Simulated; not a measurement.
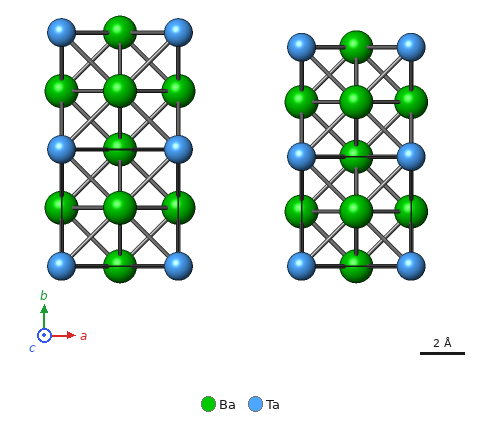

Two geometries of a crystal of Ba3Ta (built on the Cu3Au (L1_2)_221 type) (coarse preliminary run), drawn at one scale. One is the start of a relaxation, the other its converged end. A ball-and-stick model of the cell of the calculation, repeated 1 × 2 × 1 with one cell outlined, seen along the c axis.

Computed with DFT PBE, scalar-relativistic, plane waves, PAW. Settings: plane-wave cutoff 420 eV; k-point mesh 4 × 4 × 4; occupations gaussian; smearing width 0.1 eV; no spin polarisation; cell and atoms relaxed; force threshold 0.04 eV/Å; at most 70 steps.

Which of the two is the end point?

The left one is the relaxed one. Case: Cu3Au (L1_2) type (Pm-3m, No. 221). No atom moves by more than 0.005 Å relative to the cell. The volume changes by +21.5 %, with a = b = c 5.023 → 5.359 Å (+6.7 %). Near-neighbour distances that change, for instance: Ba–Ba 3.552 → 3.790 Å, Ba–Ta 3.552 → 3.790 Å. The space group stays Pm-3m (No. 221). The energy falls by 102 meV per atom in 2 accepted moves (3 points after the start). All forces vanish by symmetry, so only the cell relaxes. Pressure: 5.17 GPa at the start and 0.39 GPa at the end. The SCF was repeated once at an unchanged geometry on a basis and grid sized afresh for the cell, which shifted the energy by 0.6 meV per atom at most. The run took 6.5 s on 1 thread of Intel(R) Xeon(R) 6975P-C (Granite Rapids), with other jobs on the host, peak memory 0.45 GiB.
